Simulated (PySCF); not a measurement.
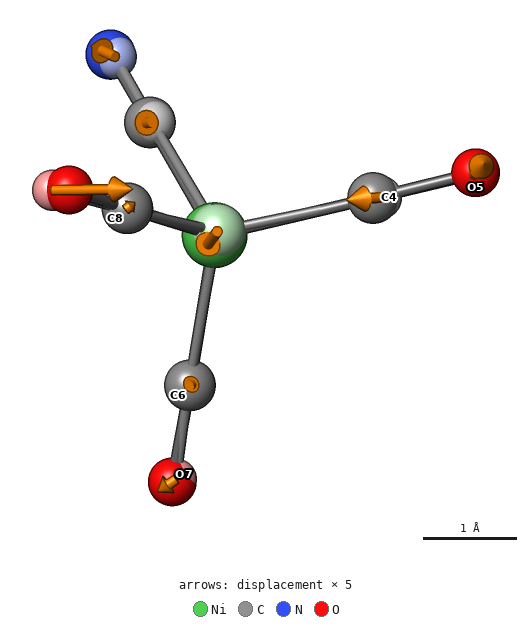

This is a relaxation of NiC$_{4}$NO$_{3}$ (charge −1). The starting structure is drawn faded, the final one solid; orange arrows show the displacements, magnified 5 times. The two geometries are superimposed by the best rigid fit.

Style: ball-and-stick. Shown from a free direction.

The start comes from GFN2-xTB. Its atoms were then displaced at random by about 0.03 Å.

Level of theory: PBE0-D3(BJ)/def2-SVP geometry optimisation, gas phase in PySCF. 

Atoms of which element are displaced furthest, and by how much?

Answer. Oxygen: up to 0.20 Å, against 0.14 Å for nickel.

What did the optimiser do to the structure, and how much energy did it gain?

Answer. The energy falls by 107.4 kJ/mol in 14 geometry steps. An O atom moves most after the best rigid fit: 0.20 Å. By element the largest moves are O 0.20 Å, Ni 0.14 Å, N 0.11 Å, C 0.09 Å. Near-neighbour distances that change, for instance: C–O 1.044 → 1.151 Å, C–Ni 1.870 → 1.776 Å, C–Ni 1.698 → 1.777 Å, C–O 1.116 → 1.151 Å. Bond angles that change, for instance: C–Ni–C 123.1° → 113.1°, Ni–C–O 172.9° → 178.6°, C–Ni–C 102.0° → 106.0°. The run took 2.7 min on 1 thread of Arm Neoverse V1, on a shared host.

Limits of the set-up: the basis has no diffuse functions, which an anion needs.
